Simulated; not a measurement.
## Scatterers in a linear Zn chain

Wanted: T(E), conductance and thermopower of the chain with each of a few defects.

Program: an electronic-structure code. Level of theory: DFT PBE, plane waves, PAW; relaxation of a chain's period, in the first sound run; inputs show where later runs differ. Results are calculated unless marked as measured.

**1. The structure**

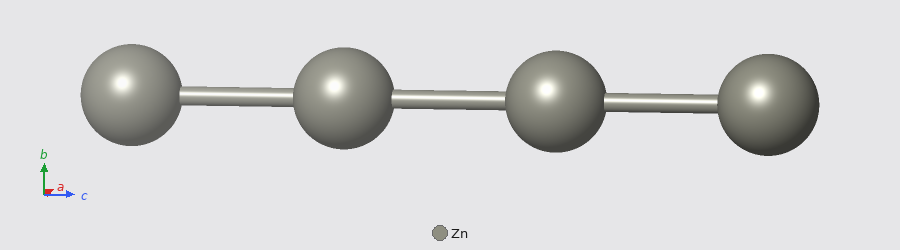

The cell as given, from the side, with the c axis across the page (zinc grey). 1×1×3 cells are drawn. Some periodic images of atoms are drawn too.

The cell holds 1 atom: 1 Zn. Cell: a = 7.500 Å, b = 7.500 Å, c = 2.269 Å, α = 90.0°, β = 90.0°, γ = 90.0°. Vacuum lies along a and b. The structure's axis is c.

**2. Relaxation of atoms and period**

Band widths follow the bond lengths, so the chain is relaxed first. The atoms and the third cell vector are free; the box across stays fixed as vacuum. Moments are seeded so that a magnetic state can form if it lies lower. A Fermi-Dirac smearing is set since the result may be a metal. The pressure printed is a third of the stress's trace over the whole box, vacuum included; only the stress along the axis is relaxed.

The input, input.yaml:

```yaml
crystal:
  lattice:
    - [7.5, 0.0, 0.0]
    - [0.0, 7.5, 0.0]
    - [0.0, 0.0, 2.2692]
  atoms:
    - { symbol: Zn, position: [0.5, 0.5, 0.0], spin: 0.5 }
magnetization:
  spin_polarized: true
kpoints:
  mp_grid: { grid: [1, 1, 36] }
scf:
  occupations: { method: fermi_dirac, width: 0.05 }
hamiltonian:
  xc: pbe
relax:
  cell: { fix: [a, b, alpha, beta, gamma] }
  max_steps: 60
```

Command:

```
$ dft run input.yaml --threads 4 --pin off --max-ram 8192MiB --backend cpu --events-out ev --progress --plain --runs-dir out
```

Numbers of over 12 decimals in the logs are rounded to 6 here.

The log of the run:

```text
Engine: dft, aarch64-unknown-linux-gnu
Pseudopotentials: kind: paw
Pseudopotential: Zn, paw, valence charge 12, recommended cutoff 420 eV (normal), Zn.paw
Functional definition: PBE
  parameter kappa = 0.804
  parameter beta = 0.066725
  exchange = pbe_x(kappa = kappa, mu = beta*pi^2/3)
  correlation = pbe_c(beta = beta)
Crystal: 1 atoms, lattice volume = 127.643 Å³
Basis set: ecut = 420 eV, 2511 PW (Γ), exchange–correlation on 108×108×32 points (8 copies of the dense FFT grid, shifted against one another)
Bands: 11, of which v1, the nominal top of the filled ones, is band 6 counted from 1 (5 counted from 0)
Symmetry: 16 space group operations
Space group: P4/mmm (ITA 123), of the structure as read, at distance tolerance 5.0e-5 Å
Magnetic group: BNS 123.339 (UNI 999), of the structure as read, at distance tolerance 5.0e-5 Å
k-points: 19 of 36
Non-local potential: Zn, projectors of the file, l = 0: 2, l = 1: 2, l = 2: 3, l = 3: 1
PAW form: soft (Blöchl's): semilocal exchange-correlation on the pseudo side does not see the compensation charge
PAW one-centre angular grid: Zn, 590 points (default); XC on 64 Gauss nodes
Initial density: superposition of atomic densities (neutral atoms: chi_scale 0, normalization atom)
Starting moments: Σ|m| = 0.5 μB on 1 of 1 site
Initial wavefunctions: pseudopotential atomic-orbital guess
Functional: x = pbe(κ = 0.804, μ = 0.219515), c = pbe(β = 0.066725)
iter 1 solved again at ethr=1.92e-3 eV; its pass at ethr=3.10e-3 eV (dr2=2.30e-1 eV) is discarded
SCF iter   1: F=—  HF=-3317.908276 eV  |F-HF|=—  |Δ(HF+E_count)|=         —  Δρ=2.50e-2 (↑2.50e-2 ↓1.61e-2)  dr2=2.36e-1  dr2_m=4.51e-1  M=0.122 μB ∫|m|=0.122 μB  β_m=0.30  ethr=1.92e-3  ⟨swp⟩=1.0  Hψ=3357  notcnv=0
preconditioner: auto → LDOS  [metal: Δε(μ)=0.028 eV  Ē_g=11.253 eV  σ=0.050 eV  W_gap=0.14  n_scr=12 (ndim 8)  ℏωp=11.4 eV  f_vac=0.694  D(μ)=1.62/eV (n_scr^D=8)]
spin=Collinear: LDOS preconditioning applied to the charge; magnetization (m = ρ↑ − ρ↓) channel mixes plain (no charge-response kernel on spin).
SCF iter   2: F=—  HF=-3317.892221 eV  |F-HF|=—  |Δ(HF+E_count)|=   1.61e-2  Δρ=1.58e-2 (↑1.58e-2 ↓1.36e-2)  dr2=1.17e-1  dr2_m=2.30e-1  M=0.120 μB ∫|m|=0.120 μB  β_m=0.30  ethr=1.92e-3  ⟨swp⟩=2.6  Hψ=667  notcnv=0
SCF iter   3: F=—  HF=-3317.880699 eV  |F-HF|=—  |Δ(HF+E_count)|=   1.15e-2  Δρ=1.06e-2 (↑1.06e-2 ↓1.02e-2)  dr2=3.47e-2  dr2_m=1.18e-1  M=0.118 μB ∫|m|=0.118 μB  β_m=0.30  ethr=9.76e-4  ⟨swp⟩=2.0  Hψ=788  notcnv=0  defer=11
SCF iter   4: F=—  HF=-3317.883821 eV  |F-HF|=—  |Δ(HF+E_count)|=   3.12e-3  Δρ=7.71e-3 (↑7.00e-3 ↓7.71e-3)  dr2=4.25e-3  dr2_m=6.05e-2  M=0.110 μB ∫|m|=0.110 μB  β_m=0.30  ethr=2.89e-4  ⟨swp⟩=2.0  Hψ=565  notcnv=0  defer=20
SCF iter   5: F=—  HF=-3317.896398 eV  |F-HF|=—  |Δ(HF+E_count)|=   1.26e-2  Δρ=5.25e-3 (↑5.25e-3 ↓5.03e-3)  dr2=3.09e-4  dr2_m=3.09e-2  M=0.109 μB ∫|m|=0.109 μB  β_m=0.30  ethr=3.54e-5  ⟨swp⟩=2.2  Hψ=792  notcnv=0  defer=20
SCF iter   6: F=—  HF=-3317.898005 eV  |F-HF|=—  |Δ(HF+E_count)|=   1.61e-3  Δρ=3.73e-3 (↑3.73e-3 ↓3.62e-3)  dr2=1.37e-4  dr2_m=1.57e-2  M=0.110 μB ∫|m|=0.110 μB  β_m=0.30  ethr=2.58e-6  ⟨swp⟩=2.0  Hψ=666  notcnv=0  defer=20
SCF iter   7: F=—  HF=-3317.898944 eV  |F-HF|=—  |Δ(HF+E_count)|=   9.39e-4  Δρ=2.63e-3 (↑2.62e-3 ↓2.63e-3)  dr2=2.23e-5  dr2_m=8.05e-3  M=0.111 μB ∫|m|=0.112 μB  β_m=0.30  ethr=1.14e-6  ⟨swp⟩=2.9  Hψ=754  notcnv=0  defer=20
SCF iter   8: F=—  HF=-3317.899375 eV  |F-HF|=—  |Δ(HF+E_count)|=   4.31e-4  Δρ=1.89e-3 (↑1.86e-3 ↓1.89e-3)  dr2=1.32e-6  dr2_m=4.13e-3  M=0.113 μB ∫|m|=0.114 μB  β_m=0.30  ethr=1.86e-7  ⟨swp⟩=2.2  Hψ=642  notcnv=0  defer=20
Mixer restart at iter 8: flushing history
spin-set hold released at iteration 8 (site moments contracting): the magnetisation degrees of freedom join the quasi-Newton model from the next iteration; the mixer history was flushed
SCF iter   9: F=—  HF=-3317.899610 eV  |F-HF|=—  |Δ(HF+E_count)|=   2.36e-4  Δρ=1.36e-3 (↑1.34e-3 ↓1.36e-3)  dr2=8.14e-7  dr2_m=2.12e-3  M=0.115 μB ∫|m|=0.117 μB  β_m=0.65  ethr=1.10e-8  ⟨swp⟩=2.1  Hψ=646  notcnv=0  defer=20
SCF iter  10: F=—  HF=-3317.899916 eV  |F-HF|=—  |Δ(HF+E_count)|=   3.06e-4  Δρ=5.31e-5 (↑5.14e-5 ↓5.31e-5)  dr2=2.40e-7  dr2_m=3.13e-6  M=0.123 μB ∫|m|=0.128 μB  β_m=0.82  ethr=6.79e-9  ⟨swp⟩=3.5  Hψ=936  notcnv=0  defer=20
SCF iter  11: F=—  HF=-3317.899912 eV  |F-HF|=—  |Δ(HF+E_count)|=   3.94e-6  Δρ=4.13e-5 (↑4.13e-5 ↓3.86e-5)  dr2=1.54e-7  dr2_m=1.84e-6  M=0.127 μB ∫|m|=0.133 μB  β_m=0.91  ethr=8.33e-10  ⟨swp⟩=5.2  Hψ=1414  notcnv=0
SCF iter  12: F=—  HF=-3317.899936 eV  |F-HF|=—  |Δ(HF+E_count)|=   2.39e-5  Δρ=3.59e-5 (↑2.26e-5 ↓3.59e-5)  dr2=1.84e-6  dr2_m=2.97e-7  M=0.133 μB ∫|m|=0.139 μB  β_m=0.73  ethr=8.33e-10  ⟨swp⟩=5.2  Hψ=1485  notcnv=0
SCF iter  13: F=—  HF=-3317.899938 eV  |F-HF|=—  |Δ(HF+E_count)|=   1.89e-6  Δρ=1.23e-5 (↑1.23e-5 ↓6.77e-6)  dr2=1.12e-7  dr2_m=6.81e-8  M=0.135 μB ∫|m|=0.141 μB  β_m=0.78  ethr=1.29e-9  ⟨swp⟩=2.7  Hψ=735  notcnv=0  defer=20
SCF iter  14: F=—  HF=-3317.899938 eV  |F-HF|=—  |Δ(HF+E_count)|=   6.05e-7  Δρ=2.35e-6 (↑2.35e-6 ↓1.61e-6)  dr2=2.33e-9  dr2_m=3.67e-9  M=0.136 μB ∫|m|=0.142 μB  β_m=0.89  ethr=8.33e-10  ⟨swp⟩=4.1  Hψ=1254  notcnv=0
SCF iter  15: F=-3317.899938 eV  HF=-3317.899938 eV  |F-HF|=3.23e-10  |Δ(HF+E_count)|=   4.03e-8  Δρ=1.93e-7 (↑1.93e-7 ↓1.28e-7)  dr2=1.08e-10  dr2_m=1.11e-11  M=0.136 μB ∫|m|=0.142 μB  ethr=1.94e-11  ⟨swp⟩=3.8  Hψ=1105  notcnv=0
SCF 1 converged in 15 iterations: F = -3317.899938 eV  dr2 = 1.08e-10
  greatest PAW one-centre occupation: 0.986 electrons in one spin orbital (limit 2), on the Zn atom at site 0 (counted from 0), in its partial waves of l = 2
relax step   1: F+E_penalty+E_count = -3317.89993824 eV  Δ(F+E_penalty+E_count) = +0.000e0 eV  max|allowed force component| = 0.000e0 eV/Å  Δτ_max = 0.0000 Å  P = +1.362 GPa  Ω = 127.643 Å³  fix = [a, b, alpha, beta, gamma]  reactions: a -0.005, b -0.005 GPa  (15 SCF iters, dr2 threshold 1.00e-7 eV, accepted)
Crystal: 1 atoms, lattice volume = 131.787 Å³
Basis set: ecut = 420 eV, 2551 PW (Γ), exchange–correlation on 108×108×32 points (8 copies of the dense FFT grid, shifted against one another)
Initial density: handed on by an earlier stage of this run
Starting moments: Σ|m| = 0.5 μB on 1 of 1 site; this step starts from the density that it was given
Initial wavefunctions: those handed on with the density
iter 1 solved again at ethr=2.34e-5 eV; its pass at ethr=3.10e-3 eV (dr2=2.80e-3 eV) is discarded
[...]
relax step   5: F+E_penalty+E_count = -3318.07358498 eV  Δ(F+E_penalty+E_count) = -1.214e-3 eV  max|allowed force component| = 0.000e0 eV/Å  Δτ_max = 0.0000 Å  P = -0.042 GPa  Ω = 143.704 Å³  energy of the carried Pulay correction = -8.975e-4 eV  fix = [a, b, alpha, beta, gamma]  reactions: a -0.091, b -0.091 GPa  (8 SCF iters, dr2 threshold 1.00e-7 eV, accepted)
[...]
relax step   6: F+E_penalty+E_count = -3318.07363625 eV  Δ(F+E_penalty+E_count) = -5.127e-5 eV  max|allowed force component| = 0.000e0 eV/Å  Δτ_max = 0.0000 Å  P = -0.060 GPa  Ω = 144.091 Å³  energy of the carried Pulay correction = -9.177e-4 eV  fix = [a, b, alpha, beta, gamma]  reactions: a -0.092, b -0.092 GPa  (8 SCF iters, dr2 threshold 7.85e-9 eV, accepted)
[...]
relax step   7: F+E_penalty+E_count = -3318.07560611 eV  Δ(F+E_penalty+E_count) = -1.970e-3 eV  max|allowed force component| = 0.000e0 eV/Å  Δτ_max = 0.0000 Å  P = -0.040 GPa  Ω = 144.091 Å³  fix = [a, b, alpha, beta, gamma]  reactions: a -0.087, b -0.087 GPa  stress off target by 5.40e-2 GPa on what of the cell is left free  SCF on the basis re-selected at this cell (its energy is not comparable with the rows above)  (11 SCF iters)
[...]
relax step   8: F+E_penalty+E_count = -3318.07566238 eV  Δ(F+E_penalty+E_count) = -5.626e-5 eV  max|allowed force component| = 0.000e0 eV/Å  Δτ_max = 0.0000 Å  P = -0.057 GPa  Ω = 144.488 Å³  energy of the carried Pulay correction = -1.917e-5 eV  fix = [a, b, alpha, beta, gamma]  reactions: a -0.088, b -0.088 GPa  (7 SCF iters, dr2 threshold 7.29e-9 eV, accepted)
iter 1 solved again at ethr=3.44e-6 eV; its pass at ethr=3.10e-3 eV (dr2=4.13e-4 eV) is discarded
SCF iter   1: F=—  HF=-3318.075306 eV  |F-HF|=—  |Δ(HF+E_count)|=         —  Δρ=2.46e-5 (↑2.46e-5 ↓2.46e-5)  dr2=3.96e-7  dr2_m=1.09e-11  M=-0.000 μB ∫|m|=0.000 μB  β_m=0.30  ethr=3.44e-6  ⟨swp⟩=2.1  Hψ=3518  notcnv=0
eigensolver tolerance schedule: the retry pair's looser diagonalisation over-reported the residual by 1040.82 of it (diagonalisation noise at an unbounded share of the residual, at the tolerance the schedule requests for it); recorded, not acted on — ethr = c·dr2/N_el stays at c = 1.0e-1
preconditioner: auto → none  [insulator: Δε(μ)=0.162 eV  Ē_g=10.528 eV  σ=0.050 eV  W_gap=0.57  n_scr=12 (ndim 8)  ℏωp=10.7 eV  f_vac=0.707  D(μ)=0.64/eV (n_scr^D=4)  ε∞_Penn≈2.0]
SCF iter   2: F=—  HF=-3318.075473 eV  |F-HF|=—  |Δ(HF+E_count)|=   1.67e-4  Δρ=1.75e-5 (↑1.75e-5 ↓1.75e-5)  dr2=8.79e-8  dr2_m=8.05e-12  M=-0.000 μB ∫|m|=0.000 μB  β_m=0.35  ethr=3.30e-9  ⟨swp⟩=2.1  Hψ=675  notcnv=0
SCF iter   3: F=—  HF=-3318.075563 eV  |F-HF|=—  |Δ(HF+E_count)|=   9.01e-5  Δρ=1.10e-5 (↑1.10e-5 ↓1.10e-5)  dr2=3.03e-8  dr2_m=5.41e-12  M=-0.000 μB ∫|m|=0.000 μB  β_m=0.43  ethr=7.32e-10  ⟨swp⟩=2.9  Hψ=823  notcnv=0
SCF iter   4: F=—  HF=-3318.075616 eV  |F-HF|=—  |Δ(HF+E_count)|=   5.30e-5  Δρ=6.09e-6 (↑6.09e-6 ↓6.08e-6)  dr2=2.85e-8  dr2_m=3.25e-12  M=-0.000 μB ∫|m|=0.000 μB  β_m=0.71  ethr=2.52e-10  ⟨swp⟩=3.2  Hψ=844  notcnv=0
SCF iter   5: F=—  HF=-3318.075660 eV  |F-HF|=—  |Δ(HF+E_count)|=   4.39e-5  Δρ=1.43e-6 (↑1.43e-6 ↓1.43e-6)  dr2=5.02e-9  dr2_m=1.03e-12  M=-0.000 μB ∫|m|=0.000 μB  β_m=0.86  ethr=2.37e-10  ⟨swp⟩=3.1  Hψ=865  notcnv=0
SCF iter   6: F=—  HF=-3318.075673 eV  |F-HF|=—  |Δ(HF+E_count)|=   1.31e-5  Δρ=9.35e-8 (↑8.87e-8 ↓9.35e-8)  dr2=1.55e-10  dr2_m=1.78e-13  M=-0.000 μB ∫|m|=0.000 μB  β_m=0.85  ethr=4.18e-11  ⟨swp⟩=3.0  Hψ=682  notcnv=0
SCF iter   7: F=—  HF=-3318.075683 eV  |F-HF|=—  |Δ(HF+E_count)|=   9.67e-6  Δρ=1.31e-7 (↑1.25e-7 ↓1.31e-7)  dr2=2.01e-10  dr2_m=6.87e-14  M=-0.000 μB ∫|m|=0.000 μB  β_m=0.85  ethr=1.29e-12  ⟨swp⟩=3.7  Hψ=932  notcnv=0
SCF iter   8: F=—  HF=-3318.075683 eV  |F-HF|=—  |Δ(HF+E_count)|=   4.13e-9  Δρ=7.49e-8 (↑7.01e-8 ↓7.49e-8)  dr2=6.87e-11  dr2_m=4.12e-14  M=-0.000 μB ∫|m|=0.000 μB  β_m=0.93  ethr=1.29e-12  ⟨swp⟩=2.0  Hψ=476  notcnv=0
SCF iter   9: F=-3318.075683 eV  HF=-3318.075683 eV  |F-HF|=7.37e-11  |Δ(HF+E_count)|=   1.61e-9  Δρ=1.43e-8 (↑1.27e-8 ↓1.43e-8)  dr2=1.24e-12  dr2_m=7.88e-15  M=-0.000 μB ∫|m|=0.000 μB  ethr=1.00e-12  ⟨swp⟩=3.6  Hψ=1556  notcnv=0
the starting moments were not kept: the SCF closed with an absolute magnetisation of 2.0e-7 μB, where they sum to 0.5 μB in size (1 site). That is at most 0.1 of that sum. Measured as dr2_m measures the in/out step, that magnetisation stands 8.5e-15 eV from none, at or under the dr2_threshold of 1.0e-11 eV: it is no larger than a step whose dr2_m would equal this threshold.
SCF 9 converged in 9 iterations: F = -3318.075683 eV  dr2 = 1.24e-12
relax step   9: F+E_penalty+E_count = -3318.07568292 eV  Δ(F+E_penalty+E_count) = -2.054e-5 eV  max|allowed force component| = 0.000e0 eV/Å  Δτ_max = 0.0000 Å  P = -0.057 GPa  Ω = 144.488 Å³  fix = [a, b, alpha, beta, gamma]  reactions: a -0.089, b -0.089 GPa  stress off target by 6.93e-3 GPa on what of the cell is left free  SCF on the basis re-selected at this cell (its energy is not comparable with the rows above)  (9 SCF iters)
basis re-selected at this cell: Δ(F+E_penalty+E_count) = -2.054e-5 eV, ΔP = -0.000 GPa vs the last step (what re-selecting the basis moved, of the pressure what is left beyond the Pulay correction that the steps carried, after the strain that the cell walked since its last selection, with what the two solves' SCF thresholds leave and, on support functions, any second-order correction that the steps lacked; it is no measure of the basis error at this ecutwfc). This SCF's stress stands 6.93e-3 GPa from its target on what of the cell is left free (relax.cell.stress_tol is 5.00e-2 GPa) and its largest allowed force component is 0.00e0 eV/Å (relax.f_tol is 1.00e-2 eV/Å): [rest of the remark cut]
SCF converged after 9 iterations
Magnetization: -0.0000 μB (6.0000 up, 6.0000 down)
Absolute magnetization: 0.0000 μB (∫|ρ↑−ρ↓|, with the PAW one-centre terms)
Spin contamination: 0.0000 ħ² per cell (⟨S²⟩ above its minimum at these occupations)
Per-site moments (μB) at R_I (Å): [(-3.3972955896635195e-8, 1.059575)]
Free energy (F): -3318.075683 eV
Harris-Foulkes:  -3318.075683 eV  (|F-HF|=7.37e-11)
Internal energy: -3318.069598 eV  (E = F + TS)
E sigma→0 (E₀):  -3318.072640 eV
Entropy (-TS):   -0.006085 eV (-6.085 meV/atom)
Fermi energy:    -0.931784 eV
--- Per-component energies (eV) ---
  E_band       = -95.749549
  E_kinetic    = 129.577629
  E_local      = -3228.479034  (includes V_loc(G=0)·N_el)
  E_nonlocal   = 611.260570
  E_hartree    = 1417.008850
  E_xc         = -135.765168
  E_vxc        = -49.670923  (∫ρ·V_xc dr)
  E_paw        = -1825.140820  (= ΣΔE_a)
  E_vpaw       = -392.455179  (= ΣTr[D̂ρ^β])
  E_aug_tail   = -0.000365  (compensation charges beyond the density's cutoff)
  E_ewald      = -286.531260
  E_smearing   = -0.006085  (= −TS)
  E_closure    = 0.000000  (closes the sum)
  Σ components = -3318.075683   (vs F -3318.075683, Δ=0.00e0)
--- Forces (eV/Å), atoms counted from 1 ---
  atom   1  Zn     0.00000000    -0.00000000     0.00000000
  max |Σ_I F_I| component: 4.42e-29 eV/Å
--- Stress (GPa, compression-positive) ---
       -0.088553       0.000000       0.000000
        0.000000      -0.088553       0.000000
        0.000000       0.000000       0.006930
  P = ⅓ Tr σ = -0.0567 GPa (-0.567 kbar)
--- Relaxed structure (7 steps of the walk, 7 accepted, 2 SCFs on fresh bases) ---
  F+E_penalty+E_count = -3318.07568292 eV   max|allowed force component| = 0.000e0 eV/Å   (the final SCF, on the basis selected at the relaxed cell)
  cell:  # Å, volume = 144.4876 Å³
    - [7.5, 0.0, 0.0]
    - [0.0, 7.5, 0.0]
    - [0.0, 0.0, 2.568668]
  atoms:
    - { symbol: Zn, position: [0.5, 0.5, 0.0] }
```

The job ended after 10 s (4 threads of Arm Neoverse V2, shared host; peak memory 0.41 GiB).

Step by step:

| step | energy less that of the first step (eV) | largest force component (eV/Å) | pressure (GPa) | volume (Å³) |
| --- | --- | --- | --- | --- |
| 1 | 0.0000 | 0.0000 | 1.36 | 127.64 |
| 2 | -0.0848 | 0.0000 | 0.85 | 131.79 |
| 3 | -0.1555 | 0.0000 | 0.31 | 138.01 |
| 4 | -0.1724 | 0.0000 | 0.03 | 142.35 |
| 5 | -0.1736 | 0.0000 | -0.04 | 143.70 |
| 6 | -0.1737 | 0.0000 | -0.06 | 144.09 |
| 7* | -0.1757 | 0.0000 | -0.04 | 144.09 |
| 8 | -0.1757 | 0.0000 | -0.06 | 144.49 |
| 9* | -0.1757 | 0.0000 | -0.06 | 144.49 |

Relaxation steps marked * repeat the geometry before them on a plane-wave basis chosen anew for their cell, so energy and pressure can jump there.

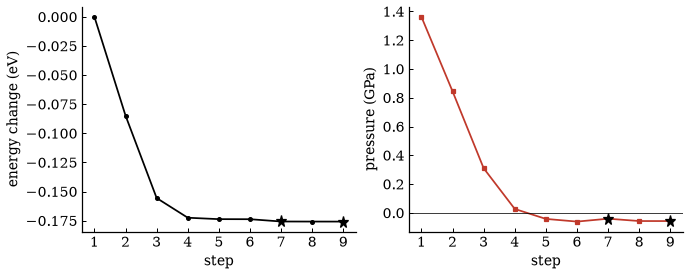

Energy and pressure along the relaxation. Stars mark steps on a basis chosen anew.

| cell as run | before | after | change |
| --- | --- | --- | --- |
| c (Å) | 2.269 | 2.569 | +13.2 % |

Final coordinates:

```
Zn
1.0
     7.50000    0.00000    0.00000
     0.00000    7.50000    0.00000
     0.00000    0.00000    2.56867
Zn
1
Cartesian
  3.7500 3.7500 0.0000
```

This step gave:

```yaml
energy_at_zero_smearing: -3318.0726 eV
cell_length_along_the_wire: 2.569 Å
```

The cell's length comes to 2.569 Å with no moment. That is +13 % against the start, more than a small adjustment.

The cell grew by 13.2 % in its periodic edges.

(Continued in part 2 of 5.)

[Logs are printed without paths, hosts, clocks, repeated set-up lines and the standing remarks that a program may print on its own settings, such as how far it seeks lower states.]

[Hosts, paths, dates, database ids (printed as entryN), source tags and the programs' standing remarks are cut or masked in the printed files.]
